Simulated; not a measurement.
## Electronic structure of C₂H₅PSi (SMILES C#C[SiH2]P) in real space

The calculation's input:

```
crystal:
  periodic: [false, false, false]
  atoms:
    - { symbol: C, position_ang: [1.4601, 0.9718, -1.892] }
    - { symbol: C, position_ang: [0.8624, 0.7428, -0.8695] }
    - { symbol: Si, position_ang: [-0.0181, 0.3234, 0.7236] }
    - { symbol: P, position_ang: [-1.6602, -0.9541, 0.2741] }
    - { symbol: H, position_ang: [1.8952, 1.25, -2.8417] }
    - { symbol: H, position_ang: [-0.4608, 1.554, 1.4402] }
    - { symbol: H, position_ang: [0.9423, -0.4434, 1.6366] }
    - { symbol: H, position_ang: [-1.65091, -0.86499, -1.11419] }
    - { symbol: H, position_ang: [-2.74721, 0.00272, 0.51019] }
basis:
  gaussian: { orbitals: def2-SVP }
hamiltonian:
  xc: lda
relax:
  f_tol: 0.015
  max_steps: 40
output:
  orbitals: {}
```

Command:

```sh
dft run input.yaml --threads 1 --pin off --max-ram 2048MiB --backend cpu --events-out ev --progress --plain --runs-dir out
```

The fields are those of the relaxed geometry.

These are results of RKS LDA/def2-SVP, not measurements.

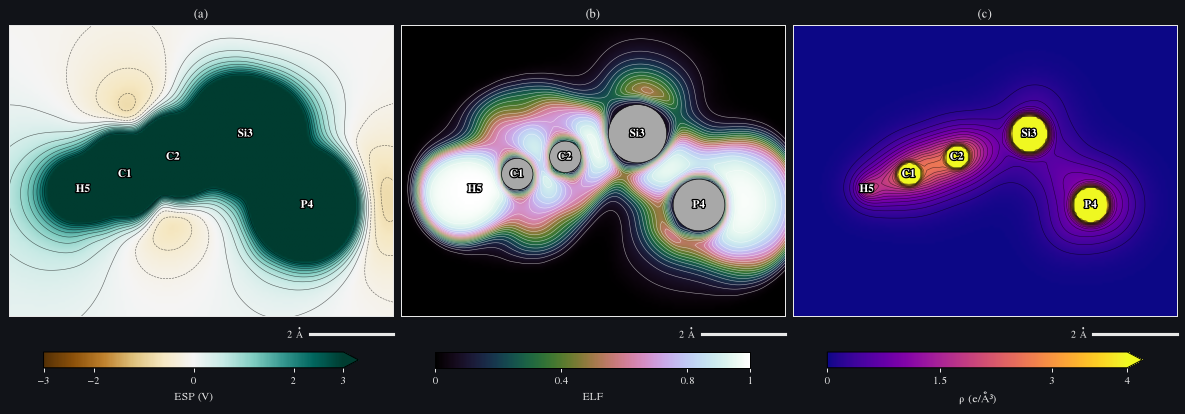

Figure 1. (a) electrostatic potential; (b) electron localisation function; (c) electron density on the plane of atoms C2, Si3 and P4. Grey discs cover the atomic cores in the ELF map.

### What do the fields say about this system?

Atoms in the plane: C, Si, P and H. C–C (1.23 Å): ρ is about 2.6 e/Å³ halfway; the ELF peaks at about 0.85 between the atoms: a short, multiple covalent bond. C–Si (1.82 Å): ρ at the midpoint is about 0.96 e/Å³; the ELF peaks at about 0.95 between the atoms, as expected for a covalent bond. Si–P (2.26 Å): the density is about 0.7 e/Å³ at the midpoint, with its minimum of 0.62 e/Å³ about 0.8 Å from Si; the ELF peaks at about 0.95 between the atoms; a shared electron pair. C–H (1.09 Å): ρ is about 2 e/Å³ halfway; the ELF climbs to about 1 towards the hydrogen, as it does in any bond to H (a covalent bond by its length). The ELF also peaks beside P4, away from the bonds: lone-pair regions. In this plane, outside the dense part of the molecule, the potential is most negative (−0.8 V) near P4.

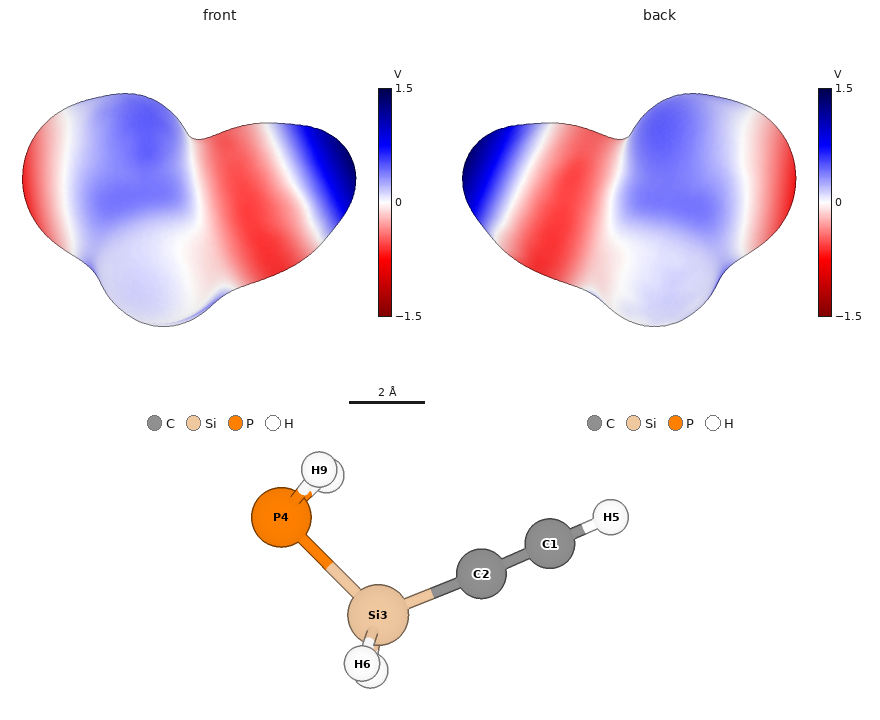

Figure 2. The molecular electrostatic potential painted on the density surface at 0.001 e/bohr³, seen from the front and from behind; the colour scale runs from red (negative) to blue (positive). The bare structure is drawn below in the same view.

### Describe the electrostatic potential map.

The most negative region (about −0.7 V) lies over P4, the most positive (about +1.3 V) over H5.

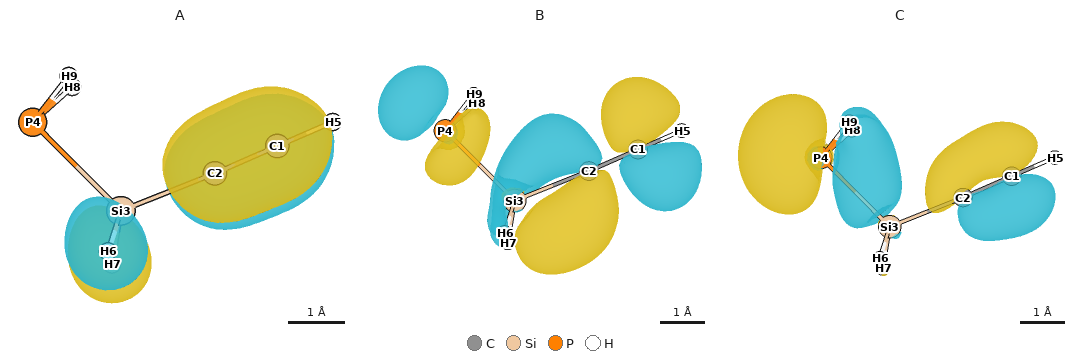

Figure 3. Three frontier orbitals at ±0.1 Å⁻³ᐟ² (yellow and cyan are the two phases), in no order.

### Which picture is the HOMO−1, the HOMO and the LUMO?

A is the HOMO−1 (−7.10 eV). It lies mainly on C1 (about 40 %) and C2 (about 35 %); π-bonding across C1–C2. C is the HOMO (−6.50 eV). Its weight (Hirshfeld) is mainly on P4 (about 55 %), C1 (about 15 %), C2 (about 10 %) and Si3 (about 10 %). B is the LUMO (−1.41 eV). It lies mainly on C1 (about 30 %), C2 (about 25 %), Si3 (about 20 %) and P4 (about 15 %).

### What is the HOMO–LUMO gap?

5.09 eV between the orbital energies.

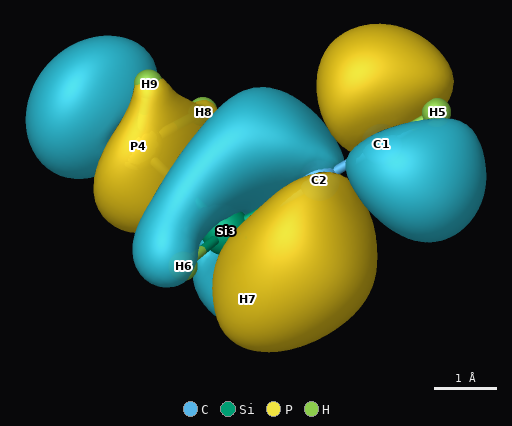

Figure 4. One frontier orbital at ±0.06 Å⁻³ᐟ² (yellow and cyan are the two phases), seen at a tilt.

### Which orbital is it: HOMO or LUMO?

The LUMO, at −1.41 eV. It lies mainly on C1 (about 30 %), C2 (about 25 %), Si3 (about 20 %) and P4 (about 15 %).

The LDA/def2-SVP relaxation behind this (9 atoms in its input) took 28 s of wall time on one thread of Arm Neoverse V2. The host was shared, and the program was a development build.
